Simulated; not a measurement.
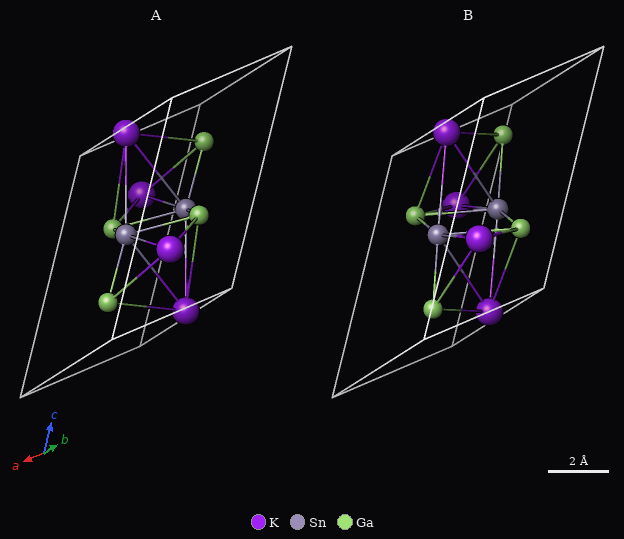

Two geometries of crystalline K2Ga2Sn (a generated structure, set up in Ibam), drawn at one scale. One is the start of a relaxation, the other its converged end. The picture is a ball-and-stick view of the cell of the calculation, seen from a free direction.

These are results of DFT, PAW plane waves, PBE, not measurements. Set-up: plane-wave cutoff 420 eV; k-point mesh 4 × 4 × 4; occupations fermi dirac; smearing width 0.1227 eV; no spin polarisation; atoms relaxed in a fixed cell; at most 40 steps.

**Which one is relaxed?**

Structure B is the relaxed one. The start is a swapped structure. The energy falls by 107 meV per atom in 7 accepted moves (8 points after the start). Largest force component: 1.3 eV/Å at the start, 0.0016 eV/Å at the end. 1 step only repeated the SCF at the same geometry. The largest moves, 0.56 Å, are those of Ga atoms. Largest moves by element: Ga 0.56 Å, K 0.37 Å. Sn stays in place. The lattice vectors keep their values. Among the contacts that change: Ga–Sn 2.553 → 2.799 Å, Ga–K 3.507 → 3.333 Å, Ga–K 3.617 → 3.535 Å, Ga–K 3.421 → 3.338 Å. The space group stays Ibam (No. 72). The run took roughly 11 core-minutes on a shared host.
